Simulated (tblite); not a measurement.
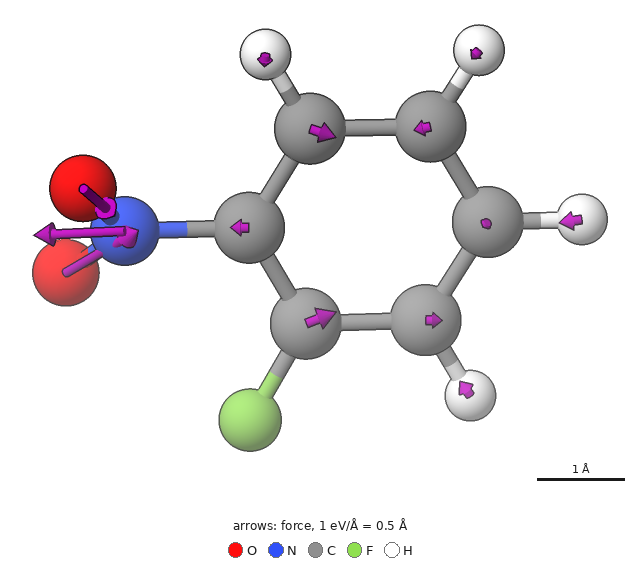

Starting geometry of C6H4FNO2 with the computed forces as purple arrows. Style: ball-and-stick. Shown at a tilt.

All numbers below come from tblite, GFN2-xTB geometry optimisation, gas phase. 

**Is this structure relaxed? If not, where do the atoms go?**

It isn't relaxed: the largest force vector, on an O atom, is 2.90 eV/Å. The final displacements have little in common with the starting forces (cosine between the two patterns 0.23). After 48 geometry steps the energy has fallen by 15.7 kJ/mol. The largest move after the best rigid fit is that of an O atom, 0.38 Å. By element the largest moves are O 0.38 Å, H 0.10 Å, F 0.07 Å, C 0.06 Å, N 0.03 Å. Near-neighbour distances that change, for instance: N–O 1.257 → 1.207 Å, N–O 1.235 → 1.212 Å, C–H 1.095 → 1.079 Å, C–C 1.398 → 1.383 Å. Bond angles that change, for instance: N–C–C 119.1° → 122.3°, C–C–H 120.9° → 118.1°. Among other motions, torsion angles change about C–N by about 20°. Cost: 0.21 s on 1 thread of Arm Neoverse V2, with other jobs on the host.
